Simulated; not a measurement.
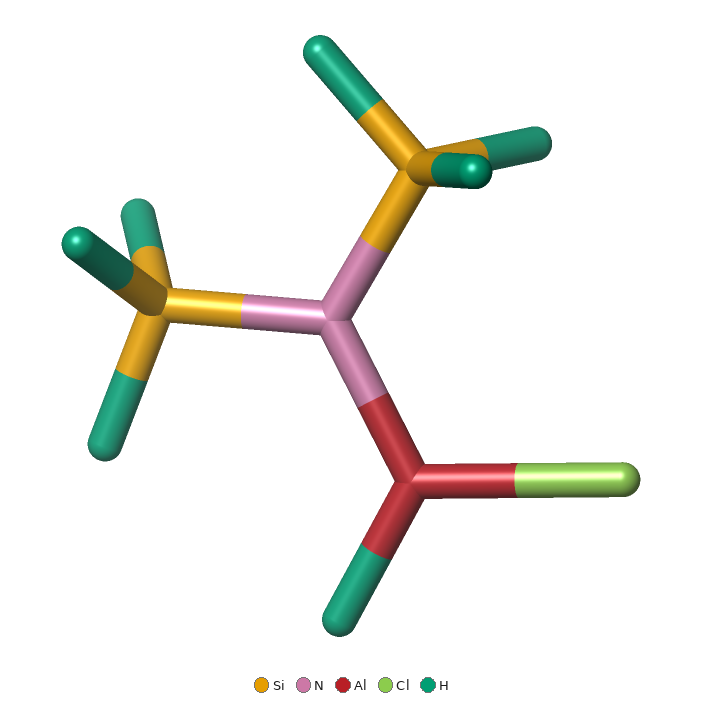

Starting geometry of the run.

Input file:

```yaml
crystal:
  periodic: [false, false, false]
  atoms:
    - {symbol: Si, position_ang: [-0.860455, 0.631154, 1.237271]}
    - {symbol: N, position_ang: [-0.030857, -0.057588, -0.133849]}
    - {symbol: Si, position_ang: [1.693235, -0.236326, -0.016681]}
    - {symbol: Al, position_ang: [-0.906214, -0.560230, -1.600158]}
    - {symbol: Cl, position_ang: [-2.980634, -0.270427, -1.565282]}
    - {symbol: H, position_ang: [0.163700, 0.930531, 2.276050]}
    - {symbol: H, position_ang: [-1.556354, 1.891799, 0.873430]}
    - {symbol: H, position_ang: [-1.853676, -0.317124, 1.803025]}
    - {symbol: H, position_ang: [2.360554, 1.077402, 0.185611]}
    - {symbol: H, position_ang: [2.182780, -0.837642, -1.286396]}
    - {symbol: H, position_ang: [2.069019, -1.124036, 1.115930]}
    - {symbol: H, position_ang: [-0.204401, -1.182813, -2.854850]}
basis:
  gaussian: {orbitals: def2-SVP}
hamiltonian: {xc: {name: revPBE}}
md: {timestep: 1 fs, n_steps: 30, ensemble: nve, temperature: 1500, initial_velocities: maxwell_boltzmann, seed: 780}
```

It was started with:

```sh
dft run in.yaml --threads 2 --pin off --events-out ev --progress --plain --max-ram 32768MiB --backend cpu
```

What the program printed (its end):

```
mean field -36460.98232022 eV, -1339.9163861267 hartree, gradient 8.1e-6 eV, S^2 0.000000; 1 other end points of the search recorded, 0 dependent functions left out
the calculation of the forces begins
reference -36460.98237673 eV, -1339.9163882032 hartree; 36, 36 occupied and 85, 85 virtual orbitals, 1358 factors
md step    30: t =    30.00 fs  T =   443.4 K  F+E_penalty+E_count = -36460.98232022 eV  E_kin = 0.573105 eV  conserved = -36460.40921529 eV  (28 SCF iters)
Total energy: -36460.98237673 eV, -1339.9163882032 hartree
Atom 0 at    -0.822555     0.754587     1.378417 Å, force     0.264847    -0.625534    -0.562113 eV/Å
Atom 1 at     0.070530    -0.176547     0.087498 Å, force    -2.233129     0.221324    -1.657429 eV/Å
Atom 2 at     1.821865    -0.311274    -0.035621 Å, force    -1.101150     2.766562    -0.792949 eV/Å
Atom 3 at    -0.959290    -0.457294    -1.637129 Å, force     1.202112     0.169487     0.577527 eV/Å
Atom 4 at    -3.136220    -0.377335    -1.721461 Å, force     0.925159    -0.028683     0.199753 eV/Å
Atom 5 at     0.131011     1.434949     2.233717 Å, force     0.931209    -0.090000     0.900611 eV/Å
Atom 6 at    -1.524561     1.965865     0.987820 Å, force    -0.588691     0.765691    -1.056453 eV/Å
Atom 7 at    -1.938523     0.082890     2.119219 Å, force     0.254210    -0.603470     0.077231 eV/Å
Atom 8 at     2.599109     0.752407     0.659857 Å, force    -0.185054     0.911334    -0.153465 eV/Å
Atom 9 at     2.350771    -0.529659    -1.379375 Å, force    -0.138224     0.229206    -1.085128 eV/Å
Atom 10 at     2.472183    -1.282375     0.601071 Å, force     1.403393    -3.848149     2.281060 eV/Å
Atom 11 at    -0.084675    -0.679336    -3.108019 Å, force    -0.734683     0.132233     1.271355 eV/Å
Dipole moment:     0.026924    -0.083014    -0.091599 e Å
```

The calculation finished and met its thresholds.

Time and hardware: the calculation behind this (12 atoms in its input) took 67 s on 2 threads of AMD EPYC 7R13. The host was shared, so the time is rough. The program was a development build.
